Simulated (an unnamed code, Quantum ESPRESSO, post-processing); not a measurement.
# Gate doping of 1T-HgBrI, 1 layer, part 4 of 7

How rigid are the bands of 1T-HgBrI, 1 layer under field-effect doping?

Quantum ESPRESSO 7.5; plane-wave DFT, PBE, GBRV ultrasoft pseudopotentials; geometry by the unnamed code with PAW datasets.

So far. Step 3 (Self-consistent run: neutral sheet, no gate): The run needed 16 iterations to bring the estimated error under 1e-07 Ry. Step 6 (Bands along a path: neutral sheet, no gate): Along this path the valence top lies at Γ and the conduction bottom at M.

### Step 7. Self-consistent run: charge -0.0443 e against a gate

gate = .true. adds a charged plate at zgate that balances tot_charge; a barrier (block_1 to block_2, block_height) keeps the electrons off it, and dipfield leaves the far side free of field. Negative tot_charge adds electrons. The total energies that the log prints beside a gate are not used here.

Contents of g1.in:

```
&control
  prefix = 'g1'
  outdir = './out'
  pseudo_dir = './pseudo'
  calculation = 'scf'
  tprnfor = .true.
  tefield = .true.
  dipfield = .true.
  gate = .true.
/
&system
  ibrav = 0
  nat = 3
  ntyp = 3
  ecutwfc = 40
  ecutrho = 200
  occupations = 'smearing'
  smearing = 'fd'
  degauss = 0.004
  edir = 3
  emaxpos = 0.219567
  eopreg = 0.01
  eamp = 0.0
  zgate = 0.231567
  block = .true.
  block_1 = 0.151716
  block_2 = 0.311417
  block_height = 2.0
  tot_charge = -0.0443
  nbnd = 19
/
&electrons
  conv_thr = 1e-07
  mixing_beta = 0.4
  electron_maxstep = 120
  mixing_mode = 'local-TF'
  startingpot = 'file'
/
ATOMIC_SPECIES
  I   126.9045  i_pbe_v1.uspp.F.UPF
  Hg  200.5920  hg_pbe_v1.uspp.F.UPF
  Br  79.9040  br_pbe_v1.4.uspp.F.UPF
CELL_PARAMETERS angstrom
  4.26680245090131 0.00000000000000 0.00000000000000
  -2.13340122545065 3.69515931541024 0.00000000000000
  0.00000000000000 0.00000000000000 25.04679076850000
ATOMIC_POSITIONS crystal
  I   0.666666666667 0.333333333333 0.434598354141
  Hg  -0.000000000000 -0.000000000000 0.505115192171
  Br  0.333333333333 0.666666666667 0.566682667688
K_POINTS automatic
  12 12 1 0 0 0
```

The run is started by

```
$ cp -r out/g0.save out/g1.save
$ OMP_NUM_THREADS=1 mpirun -n 4 pw.x -nk 4 -in g1.in > g1.out
```

The log of the run:

```text
[banner, memory and clock lines left out]
Program PWSCF v.7.5 starts
[citation notice left out]

[...]
Message from routine setup:
[...]
bravais-lattice index     =            0
     lattice parameter (alat)  =       8.0631  a.u.
     unit-cell volume          =    2664.9213 (a.u.)^3
     number of atoms/cell      =            3
     number of atomic types    =            3
     number of electrons       =        26.04
     number of Kohn-Sham states=           19
     kinetic-energy cutoff     =      40.0000  Ry
     charge density cutoff     =     200.0000  Ry
     scf convergence threshold =      1.0E-07
     mixing beta               =       0.4000
     number of iterations used =            8  local-TF  mixing
     Exchange-correlation=  SLA  PW   PBX  PBC
                           (   1   4   3   4   0   0   0)

[...]
PseudoPot. # 1 for I  read from file:
     ./pseudo/i_pbe_v1.uspp.F.UPF
     Pseudo is Ultrasoft + core correction, Zval =  7.0
     Generated by new atomic code, or converted to UPF format
     Using radial grid of  893 points,  6 beta functions with:
                l(1) =   0
                l(2) =   0
                l(3) =   1
                l(4) =   1
                l(5) =   2
                l(6) =   2
     Q(r) pseudized with  8 coefficients,  rinner =    1.500   1.500   1.500
                                                       1.500   1.500

     PseudoPot. # 2 for Hg read from file:
     ./pseudo/hg_pbe_v1.uspp.F.UPF
     Pseudo is Ultrasoft + core correction, Zval = 12.0
     Generated by new atomic code, or converted to UPF format
     Using radial grid of  985 points,  6 beta functions with:
                l(1) =   0
                l(2) =   0
                l(3) =   1
                l(4) =   1
                l(5) =   2
                l(6) =   2
     Q(r) pseudized with  8 coefficients,  rinner =    2.000   2.000   2.000
                                                       2.000   2.000

     PseudoPot. # 3 for Br read from file:
     ./pseudo/br_pbe_v1.4.uspp.F.UPF
     Pseudo is Ultrasoft + core correction, Zval =  7.0
     Generated by new atomic code, or converted to UPF format
     Using radial grid of  879 points,  6 beta functions with:
                l(1) =   0
                l(2) =   0
                l(3) =   1
                l(4) =   1
                l(5) =   2
                l(6) =   2
     Q(r) pseudized with  8 coefficients,  rinner =    1.100   1.100   1.100
                                                       1.100   1.100

     atomic species   valence    mass     pseudopotential
     I                 7.00   126.90450     I ( 1.00)
     Hg               12.00   200.59200     Hg( 1.00)
     Br                7.00    79.90400     Br( 1.00)

      6 Sym. Ops. (no inversion) found

                                    s                        frac. trans.

      isym =  1     identity

 cryst.   s( 1) = (     1          0          0      )
                  (     0          1          0      )
                  (     0          0          1      )

 cart.    s( 1) = (  1.0000000 -0.0000000  0.0000000 )
                  (  0.0000000  1.0000000  0.0000000 )
                  (  0.0000000  0.0000000  1.0000000 )

      isym =  2     120 deg rotation - cryst. axis [0,0,1]

 cryst.   s( 2) = (     0          1          0      )
                  (    -1         -1          0      )
                  (     0          0          1      )

 cart.    s( 2) = ( -0.5000000 -0.8660254  0.0000000 )
                  (  0.8660254 -0.5000000  0.0000000 )
                  (  0.0000000  0.0000000  1.0000000 )

      isym =  3     120 deg rotation - cryst. axis [0,0,-1]

 cryst.   s( 3) = (    -1         -1          0      )
                  (     1          0          0      )
                  (     0          0          1      )

 cart.    s( 3) = ( -0.5000000  0.8660254  0.0000000 )
                  ( -0.8660254 -0.5000000  0.0000000 )
                  (  0.0000000  0.0000000  1.0000000 )

      isym =  4     inv. 180 deg rotation - cart. axis [1,0,0]

 cryst.   s( 4) = (    -1          0          0      )
                  (     1          1          0      )
                  (     0          0          1      )

 cart.    s( 4) = ( -1.0000000  0.0000000  0.0000000 )
                  (  0.0000000  1.0000000  0.0000000 )
                  (  0.0000000  0.0000000  1.0000000 )

      isym =  5     inv. 180 deg rotation - cryst. axis [0,1,0]

 cryst.   s( 5) = (     1          1          0      )
                  (     0         -1          0      )
                  (     0          0          1      )

 cart.    s( 5) = (  0.5000000  0.8660254  0.0000000 )
                  (  0.8660254 -0.5000000  0.0000000 )
                  (  0.0000000  0.0000000  1.0000000 )

      isym =  6     inv. 180 deg rotation - cryst. axis [1,1,0]

 cryst.   s( 6) = (     0         -1          0      )
                  (    -1          0          0      )
                  (     0          0          1      )

 cart.    s( 6) = (  0.5000000 -0.8660254  0.0000000 )
                  ( -0.8660254 -0.5000000  0.0000000 )
                  (  0.0000000  0.0000000  1.0000000 )

[...]
number of k points=    19  Fermi-Dirac smearing, width (Ry)=  0.0040
[...]
Dense  grid:   127065 G-vectors     FFT dimensions: (  40,  40, 216)

     Smooth grid:    91031 G-vectors     FFT dimensions: (  36,  36, 192)

[...]
negative rho (up, down):  6.456E-03 0.000E+00

[...]
Dipole               -0.3765 Ry au,         -0.9570 Debye
[...]
total energy              =    -222.38117367 Ry
     estimated scf accuracy    <       0.00013234 Ry

     iteration #  6     ecut=    40.00 Ry     beta= 0.40
[...]
[...]
------------------
[...]
negative rho (up, down):  3.773E-03 0.000E+00

[...]
Dipole               -0.3738 Ry au,         -0.9500 Debye
[...]
total energy              =    -222.38110403 Ry
     estimated scf accuracy    <       0.00007637 Ry

[...]
iteration # 11     ecut=    40.00 Ry     beta= 0.40
[...]
[...]
------------------
[...]
negative rho (up, down):  4.702E-04 0.000E+00

[...]
Dipole               -0.4335 Ry au,         -1.1019 Debye
[...]
total energy              =    -222.38103290 Ry
     estimated scf accuracy    <       0.00000091 Ry

     iteration # 12     ecut=    40.00 Ry     beta= 0.40
[...]
[...]
------------------
[...]
negative rho (up, down):  1.907E-04 0.000E+00

[...]
Dipole               -0.4341 Ry au,         -1.1033 Debye
[...]
total energy              =    -222.38103307 Ry
     estimated scf accuracy    <       0.00000032 Ry

     iteration # 13     ecut=    40.00 Ry     beta= 0.40
[...]
[...]
------------------
[...]
negative rho (up, down):  1.868E-04 0.000E+00

[...]
Dipole               -0.4346 Ry au,         -1.1047 Debye
[...]
total energy              =    -222.38103314 Ry
     estimated scf accuracy    <       0.00000011 Ry

     iteration # 14     ecut=    40.00 Ry     beta= 0.40
[...]
[...]
------------------
[...]
negative rho (up, down):  1.693E-04 0.000E+00

[...]
Dipole               -0.4348 Ry au,         -1.1052 Debye
[...]
End of self-consistent calculation

          k = 0.0000 0.0000 0.0000 ( 11393 PWs)   bands (ev):

   -17.5170 -15.5169  -9.5823  -9.5823  -9.4135  -9.1717  -9.1717  -7.3488
    -4.8138  -4.6522  -4.6522  -3.7234  -3.7234  -2.0744   0.8387   2.4328
     2.8515   3.0053   3.0053

     occupation numbers
     1.0000   1.0000   1.0000   1.0000   1.0000   1.0000   1.0000   1.0000
     1.0000   1.0000   1.0000   1.0000   1.0000   0.3262   0.0000   0.0000
     0.0000   0.0000   0.0000

          k = 0.0000 0.0962 0.0000 ( 11322 PWs)   bands (ev):

   -17.5046 -15.4972  -9.5712  -9.5695  -9.3937  -9.1789  -9.1726  -7.3753
    -4.8338  -4.7679  -4.6950  -3.9492  -3.7531  -1.9111   1.0928   2.3971
     2.6719   2.9652   3.1088

     occupation numbers
     1.0000   1.0000   1.0000   1.0000   1.0000   1.0000   1.0000   1.0000
     1.0000   1.0000   1.0000   1.0000   1.0000   0.0235   0.0000   0.0000
     0.0000   0.0000   0.0000

[...]
the Fermi energy is    -2.1139 ev

!    total energy              =    -222.38103317 Ry
     estimated scf accuracy    <       0.00000002 Ry
     smearing contrib. (-TS)   =      -0.00049803 Ry
     internal energy E=F+TS    =    -222.38053514 Ry

     The total energy is F=E-TS. E is the sum of the following terms:
     one-electron contribution =    -818.16341020 Ry
     hartree contribution      =     418.73338650 Ry
     xc contribution           =    -113.56354987 Ry
     ewald contribution        =     292.98464439 Ry
     electric field correction =       0.00089147 Ry
     gate field correction     =      -2.37249743 Ry

     convergence has been achieved in  14 iterations

     negative rho (up, down):  1.693E-04 0.000E+00

     Forces acting on atoms (cartesian axes, Ry/au):

     atom    1 type  1   force =     0.00000000    0.00000000   -0.00323920
     atom    2 type  2   force =     0.00000000    0.00000000    0.00286806
     atom    3 type  3   force =     0.00000000    0.00000000    0.00037114
     The non-local contrib.  to forces
     atom    1 type  1   force =     0.00000000   -0.00000000    0.08974599
     atom    2 type  2   force =     0.00000000   -0.00000000    0.03178112
     atom    3 type  3   force =     0.00000000    0.00000000    0.02334040
     The ionic contribution  to forces
     atom    1 type  1   force =    -0.00000000    0.00000000  -21.70089033
     atom    2 type  2   force =    -0.00000000    0.00000000    0.57690613
     atom    3 type  3   force =     0.00000000   -0.00000000   21.12398420
     The local contribution  to forces
     atom    1 type  1   force =    -0.00000000    0.00000000   21.55223268
     atom    2 type  2   force =     0.00000000    0.00000000   -0.70545684
     atom    3 type  3   force =     0.00000000   -0.00000000  -21.21432033
     The core correction contribution to forces
     atom    1 type  1   force =     0.00000000   -0.00000000   -0.01376119
     atom    2 type  2   force =    -0.00000000    0.00000000   -0.00281366
     atom    3 type  3   force =    -0.00000000    0.00000000    0.01661284
     The Hubbard contrib.    to forces
     atom    1 type  1   force =     0.00000000    0.00000000    0.00000000
     atom    2 type  2   force =     0.00000000    0.00000000    0.00000000
     atom    3 type  3   force =     0.00000000    0.00000000    0.00000000
     The SCF correction term to forces
     atom    1 type  1   force =     0.00000000   -0.00000000    0.00011117
     atom    2 type  2   force =    -0.00000000   -0.00000000   -0.00000301
     atom    3 type  3   force =    -0.00000000   -0.00000000   -0.00028495

     Gate contribution to forces:
     atom    1 type  1   force =     0.00000000   -0.00000000    0.04110728
     atom    2 type  2   force =     0.00000000   -0.00000000    0.05373623
     atom    3 type  3   force =     0.00000000   -0.00000000    0.02282378

     Total force =     0.004342     Total SCF correction =     0.000306

[...]
```

This step gave:

```
Fermi energy : -2.114 eV
```

The run needed 14 iterations to bring the estimated error under 1e-07 Ry.

### Step 8. Valence density

Contents of g1.rho.in:

```
&inputpp
  prefix = 'g1'
  outdir = './out'
  filplot = 'g1.rho.dat'
  plot_num = 0
/
```

The run is started by

```
$ OMP_NUM_THREADS=1 mpirun -n 4 pp.x -in g1.rho.in > g1.rho.out
```

Numbers from this step:

- electrons by integration: 26.04 e

The density integrates to 26.044 electrons, as the 26.04 of the input ask.

### Step 9. Potential by pp.x

The potential should show the barrier, the kink at the plate, the step of the dipole correction and a flat far side.

Contents of g1.pot.in:

```
&inputpp
  prefix = 'g1'
  outdir = './out'
  filplot = 'g1.pot.dat'
  plot_num = 11
/
```

The run is started by

```
$ OMP_NUM_THREADS=1 mpirun -n 4 pp.x -in g1.pot.in > g1.pot.out
```

The log of the run:

```text
[banner, memory and clock lines left out]
Program POST-PROC v.7.5 starts
[citation notice left out]

[...]
./out/g1.save/

[...]
negative rho (up, down):  1.693E-04 0.000E+00

     Adding external electric field

     Computed dipole along edir(3) :
        Dipole               -0.4348 Ry au,         -1.1052 Debye
        Dipole field         -0.0021 Ry au,

        Potential amp.        0.1921 Ry
        Total length         46.8583 bohr

     Calling punch_plot, plot_num =  11

     Adding external electric field

     Computed dipole along edir(3) :
        Dipole               -0.4348 Ry au,         -1.1052 Debye
        Dipole field         -0.0021 Ry au,

        Potential amp.        0.1921 Ry
        Total length         46.8583 bohr

     Writing data to file  g1.pot.dat
     Message from routine chdens:
     namelist plot not found or invalid, exiting
```

The potential energy, planar mean oscillates, so the rows of the table below give means over windows of 2.5 Å about each position, cut where the curve ends. Its maxima inside the range that stand out by 2 % of the span (Å: eV): 5.5: 32.3, 7.5: 30.6, 11.8: -2.65, 14.3: 6.36. Its minima: 5.8: 29.7, 10.9: -11.5, 12.6: -5.76, 14.7: 0.270.

Electrostatic potential energy of an electron, with the sawtooth; zero at the Fermi level. The potential energy, planar mean by z; means over each step:

```csv
z (Å),"potential energy, planar mean (eV)"
0.0,5.10
2.5,5.12
5.0,29.8
7.5,18.9
10.0,-2.19
12.5,-4.28
15.0,3.67
17.5,5.09
20.0,5.10
22.5,5.10
```

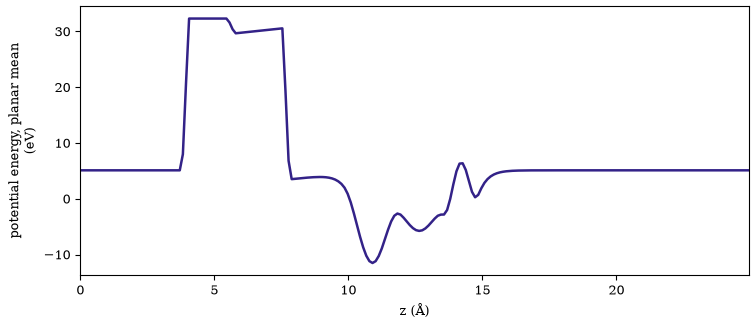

Potential energy, planar mean, plotted against z.

### Step 10. Induced charge

The planar mean by z:

```csv
z (Å),planar mean (e/Å³)
5.0,-8.1e-8
7.5,-7.9e-5
10.0,0.00178
12.5,-9.1e-5
15.0,-3.7e-5
17.5,2.1e-7
20.0,1.9e-9
```

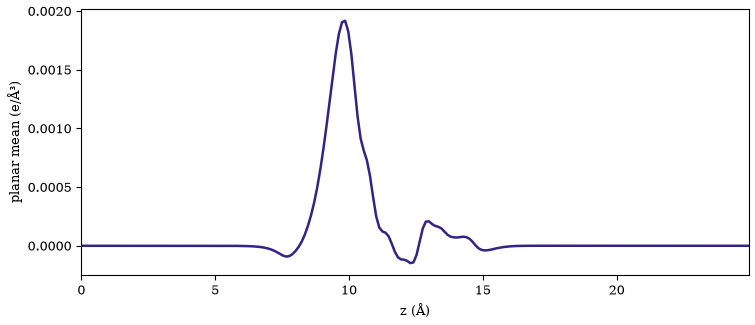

Planar mean, plotted against z.

Running integral, electrons below z against z:

```csv
z (Å),"running integral, electrons below z (e/Å²)"
5.0,-3.3e-8
7.5,-3.8e-5
10.0,0.00179
12.5,0.00261
15.0,0.00283
17.5,0.00281
20.0,0.00281
22.5,0.00281
```

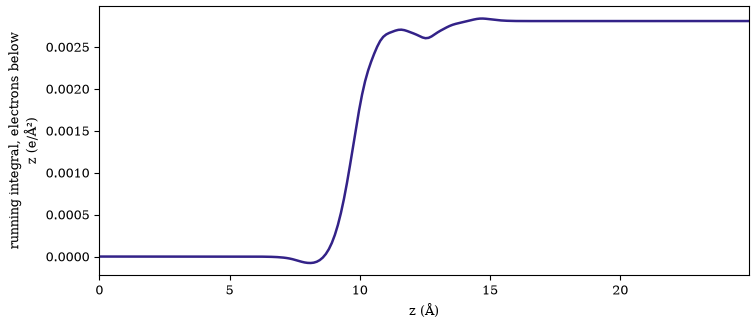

Running integral, electrons below z, plotted against z.

### Step 11. Ground state: charge 0.0443 e against a gate

g2.in is the input of step 7 with these lines changed:

```diff
@@ -1,3 +1,3 @@
 &control
-  prefix = 'g1'
+  prefix = 'g2'
   outdir = './out'
@@ -28,3 +28,3 @@
   block_height = 2.0
-  tot_charge = -0.0443
+  tot_charge = 0.0443
   nbnd = 19
```

The run is started by

```
$ cp -r out/g1.save out/g2.save
$ OMP_NUM_THREADS=1 mpirun -n 4 pw.x -nk 4 -in g2.in > g2.out
```

The log of the run:

```text
[banner, memory and clock lines left out]
Program PWSCF v.7.5 starts
[...]
Message from routine setup:
[...]
number of electrons       =        25.96
     number of Kohn-Sham states=           19
     kinetic-energy cutoff     =      40.0000  Ry
     charge density cutoff     =     200.0000  Ry
[...]
number of k points=    19  Fermi-Dirac smearing, width (Ry)=  0.0040
[...]
Dense  grid:   127065 G-vectors     FFT dimensions: (  40,  40, 216)
[...]
The initial density is read from file :
[...]
negative rho (up, down):  1.687E-04 0.000E+00
[...]
Starting wfcs are   17 randomized atomic wfcs +    2 random wfcs
[...]
negative rho (up, down):  3.096E-04 0.000E+00
[...]
estimated scf accuracy    <       0.24950061 Ry
[...]
negative rho (up, down):  3.250E-03 0.000E+00
[...]
estimated scf accuracy    <       0.13675803 Ry
[...]
negative rho (up, down):  6.169E-03 0.000E+00
[...]
estimated scf accuracy    <       0.00940656 Ry
[...]
negative rho (up, down):  5.151E-03 0.000E+00
[...]
estimated scf accuracy    <       0.00210246 Ry
[...]
negative rho (up, down):  3.405E-03 0.000E+00
[...]
estimated scf accuracy    <       0.00071489 Ry
[...]
negative rho (up, down):  2.564E-03 0.000E+00
[...]
estimated scf accuracy    <       0.00042162 Ry
[...]
negative rho (up, down):  1.330E-04 0.000E+00
[...]
estimated scf accuracy    <       0.00036362 Ry
[...]
negative rho (up, down):  6.722E-05 0.000E+00
[...]
estimated scf accuracy    <       0.00027342 Ry
[...]
negative rho (up, down):  7.830E-04 0.000E+00
[...]
estimated scf accuracy    <       0.00012871 Ry
[...]
negative rho (up, down):  6.328E-04 0.000E+00
[...]
estimated scf accuracy    <       0.00017308 Ry
[...]
negative rho (up, down):  5.054E-04 0.000E+00
[...]
estimated scf accuracy    <       0.00002386 Ry
[...]
negative rho (up, down):  2.938E-04 0.000E+00
[...]
estimated scf accuracy    <       0.00000645 Ry
[...]
negative rho (up, down):  2.988E-04 0.000E+00
[...]
estimated scf accuracy    <       0.00000096 Ry
[...]
negative rho (up, down):  1.722E-04 0.000E+00
[...]
estimated scf accuracy    <       0.00000063 Ry
[...]
negative rho (up, down):  1.629E-04 0.000E+00
[...]
Total length         46.8583 bohr
[...]
estimated scf accuracy    <       0.00000026 Ry
[...]
negative rho (up, down):  1.717E-04 0.000E+00
[...]
Computed dipole along edir(3) :
[...]
Dipole                0.2409 Ry au,          0.6123 Debye
        Dipole field          0.0011 Ry au,
        Potential amp.       -0.1065 Ry
        Total length         46.8583 bohr
[...]
the Fermi energy is    -3.9954 ev
!    total energy              =    -218.29090994 Ry
     estimated scf accuracy    <          8.7E-09 Ry
     smearing contrib. (-TS)   =      -0.00054364 Ry
     internal energy E=F+TS    =    -218.29036630 Ry
[...]
one-electron contribution =    -817.14230871 Ry
     hartree contribution      =     416.99929586 Ry
     xc contribution           =    -113.51167949 Ry
     ewald contribution        =     292.98464439 Ry
     electric field correction =       0.00027365 Ry
     gate field correction     =       2.37940799 Ry
     convergence has been achieved in  16 iterations
     negative rho (up, down):  1.717E-04 0.000E+00
[...]
Total force =     0.001704     Total SCF correction =     0.000202
[...]
```

Read from the output:

- Fermi energy: -3.995 eV

(Part 4 of 7 ends here.)

[Logs are printed without paths, hosts, clocks, repeated set-up lines and the standing remarks that a program may print on its own settings, such as how far it seeks lower states.]

[Hosts, paths, dates, database ids (printed as entryN), source tags and the programs' standing remarks are cut or masked in the printed files.]

[Maps of the electrostatic potential energy from the unnamed code leave out the sawtooth potential of an applied field or a dipole correction, so their vacuum need not be flat; planar profiles and work functions include it.]
